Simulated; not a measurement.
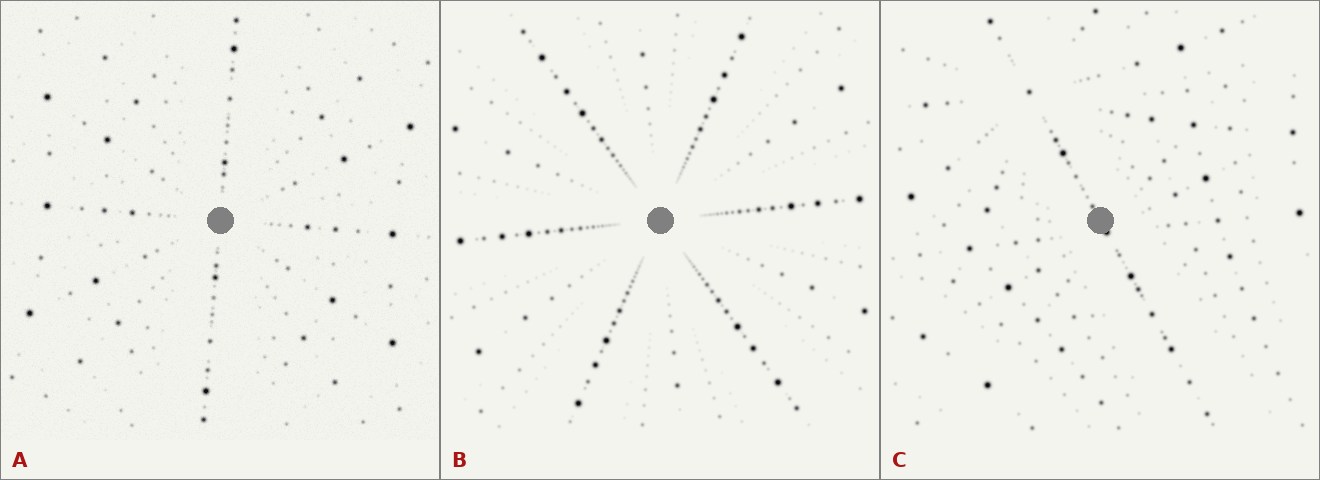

Simulated back-reflection Laue patterns (white X-rays, 0.45 to 2.2 Å, flat plate covering ±45° about the beam, kinematic intensities, seen from the source). Crystal: In, space group P6_3/mmc (No. 194), a = 3.36 Å, c = 5.65 Å (hexagonal axes). Structure: the end point of a relaxation at fixed volume with the program, DFT PBE, spin-orbit coupling, plane waves, PAW; the starting structure was generated, so it need not be a known form of this composition.

Q: The directions [001], [210], [211] point towards the source, in some order. Which is which?

A: A: [210], symmetry 2mm (a twofold axis with two mirror lines). B: [001], symmetry 6mm (a sixfold axis with mirror lines). C: [211], symmetry m (one mirror line). The Laue class is 6/mmm.

Cost: the PBE fixed-volume relaxation with spin-orbit coupling behind this (2 atoms in its input) took 19 s (wall time) on 4 threads (processor not recorded). The program was a development build.
